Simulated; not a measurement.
GeH₅O₂Cl: several calculations on one system

Part 1: Relaxation

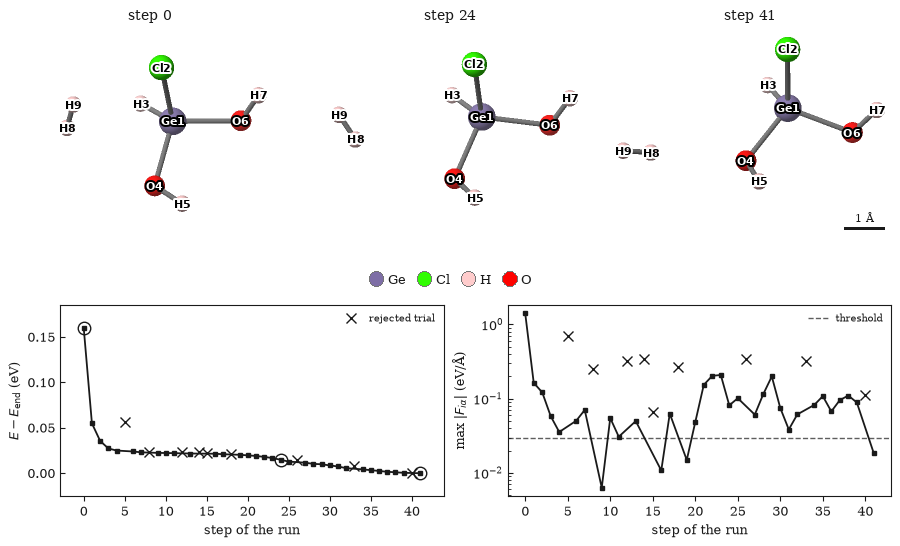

Frames of a relaxation of GeH₅O₂Cl, marked on the history of the run. Style: ball-and-stick. Shown face on.

The run was meant to prepare an end point of a later path (reaction) calculation, from a guessed geometry; whether the relaxed structure still is that end point isn't judged here.

Computed with RKS r2SCAN-D4/def2-SVP. Settings: no spin polarisation; force threshold 0.03 eV/Å; at most 50 steps.

Q: Describe the path.

A: H9 moves most after the best rigid fit: 1.77 Å. Largest moves by element: H 1.77 Å, Cl 0.86 Å, O 0.70 Å, Ge 0.54 Å. Near-neighbour distances that change, for instance: H8–H9 0.717 → 0.760 Å, Ge1–Cl2 2.206 → 2.168 Å. The energy falls by 0.160 eV in 32 accepted moves (41 points after the start). Largest force component: 1.4 eV/Å at the start, 0.018 eV/Å at the end. The line search rejected the trial steps at points 5, 8, 12, 14, 15, 18, 26, 33 and more of the run, counted from 0. The forces were under the threshold at step 9 (counted from 0), but the run went on from there. From step 0 to 24: H9 moves most (0.92 Å), energy −0.145 eV. From step 24 to 41: H9 moves most (1.01 Å), energy −0.015 eV.

Limits of the set-up: the start holds two separate molecules, 2.6 Å apart at their closest, whose relative position is a soft coordinate.

Part 2: Relaxation

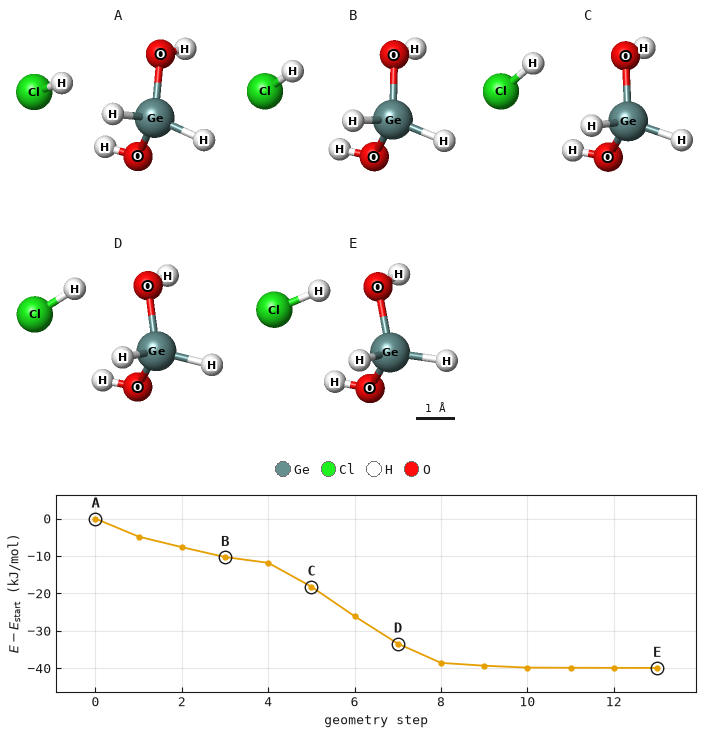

Frames of a relaxation of GeH₅O₂Cl, marked on the history of the run. A ball-and-stick model, seen face on.

The run was meant to prepare an end point of a later path (reaction) calculation, from a guessed geometry; whether the relaxed structure still is that end point isn't judged here.

Method: RKS r2SCAN-D4/def2-SVP. Settings: no spin polarisation; force threshold 0.03 eV/Å; at most 50 steps.

**Describe the path.**

The atom that moves furthest after the best rigid fit is an H atom (1.18 Å). Largest moves by element: H 1.18 Å, O 0.54 Å, Cl 0.33 Å, Ge 0.21 Å. Near-neighbour distances that change, for instance: Cl–Ge 3.427 → 3.513 Å, Ge–O 1.782 → 1.821 Å, Ge–H 1.548 → 1.527 Å, Cl–H 1.336 → 1.341 Å. Among the angles between lasting bonds that change: H–Ge–O 112.7° → 109.0°, O–Ge–O 111.1° → 107.8°, H–Ge–H 114.4° → 116.9°. The energy falls by 39.9 kJ/mol in 13 geometry steps. Largest force component: 0.69 eV/Å at the start, 0.013 eV/Å at the end. From step 0 to 3: an H atom moves most (0.41 Å), energy −10.3 kJ/mol. From step 3 to 5: an H atom moves most (0.37 Å), energy −7.92 kJ/mol. From step 5 to 7: an H atom moves most (0.38 Å), energy −15.2 kJ/mol. From step 7 to 13: an H atom moves most (0.26 Å), energy −6.50 kJ/mol.

| step | E − E(0), kJ/mol | largest force component, eV/Å |
| --- | --- | --- |
| 0 | 0.00 | 0.6907 |
| 1 | -4.81 | 0.5211 |
| 2 | -7.63 | 0.1802 |
| 3 | -10.26 | 0.3953 |
| 4 | -11.81 | 0.8745 |
| 5 | -18.19 | 0.5743 |
| 6 | -26.09 | 0.3020 |
| 7 | -33.40 | 0.2400 |
| 8 | -38.55 | 0.3499 |
| 9 | -39.30 | 0.4441 |
| 10 | -39.81 | 0.1023 |
| 11 | -39.86 | 0.0659 |
| 12 | -39.88 | 0.0354 |
| 13 | -39.90 | 0.0126 |

Part 3: Path

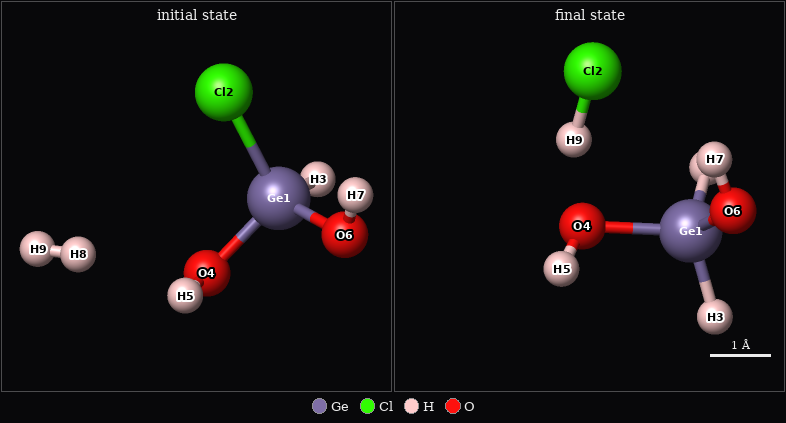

The two relaxed end points of a path for GeH5O2Cl, made up at the start of GeH3O2Cl and H₂. A ball-and-stick model, seen at a tilt.

Theory: RKS r2SCAN-D4/def2-SVP.

Settings: 5 movable images; climbing image; force threshold 0.05 eV/Å; iteration limit 60.

Start:
```xyz
9

Ge   -0.0979   -0.6704    0.0380
Cl   -0.3923   -1.0778    2.1467
H     1.3254   -1.0087   -0.3775
O    -0.3322    1.0374   -0.3196
H    -1.2559    1.3124   -0.2253
O    -1.3532   -1.5783   -0.8111
H    -1.7589   -2.2486   -0.2435
H     0.7933    2.9683    0.8913
H     1.0709    3.5575    1.2838
```

End:
```xyz
9

Ge    0.5611    0.0019   -0.3676
Cl   -1.3316    0.5271    2.5453
H     0.9051   -0.0867   -1.8536
O    -0.3800    1.5314   -0.0669
H    -1.0920    1.6615   -0.7112
O    -0.5111   -1.3622   -0.0465
H    -0.8671   -1.3047    0.8571
H     1.7298    0.1396    0.6059
H    -1.0149    1.1839    1.4203
```

What barrier does the band find between them, and by what path?

The energy climbs by 1.73 eV to image 4 and then falls by 1.46 eV, so the end point sits at +0.26 eV. Breaking: Ge1–Cl2 (2.17 → 2.70 at the top → 3.51 Å), H8–H9 (0.76 → 0.87 at the top → 3.05 Å). Forming: Cl2–H9 (4.94 → 1.86 at the top → 1.34 Å), Ge1–H8 (3.84 → 1.87 at the top → 1.53 Å). The band converged in 25 iterations, with a climbing image at the top. At the top, the vibrational analysis gives one imaginary mode (663i cm⁻¹), as a transition state must have.

Energies of the converged images:

```json
{"image": "0", "path (Å)": "0.00", "E (eV)": "0.000"}
{"image": "1", "path (Å)": "1.85", "E (eV)": "0.015"}
{"image": "2", "path (Å)": "3.70", "E (eV)": "0.020"}
{"image": "3", "path (Å)": "5.55", "E (eV)": "0.274"}
{"image": "4", "path (Å)": "7.40", "E (eV)": "1.726"}
{"image": "5", "path (Å)": "8.87", "E (eV)": "0.668"}
{"image": "6", "path (Å)": "10.33", "E (eV)": "0.264"}
```

The geometry at the top of the path:

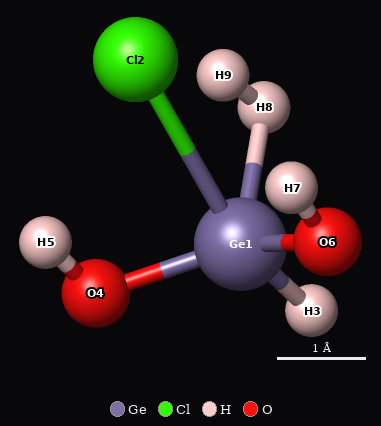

Limits of the set-up: the start holds two separate molecules, 2.5 Å apart at their closest, whose relative position is a soft coordinate.

Wall times: r2SCAN-D4/def2-SVP relaxation (2 runs, 9 atoms), 32 to 91 s each; r2SCAN-D4/def2-SVP vibrational analysis, 63 s; r2SCAN-D4/def2-SVP path search (9 atoms), 4.5 min. They ran on 4 threads of Arm Neoverse V1. Launch command: `dft run input.yaml --threads 4 --pin off --max-ram 5120MiB --backend cpu --events-out ev --progress --plain --runs-dir out`. This isn't a like-for-like benchmark. The hosts were shared, and the program was a development build.
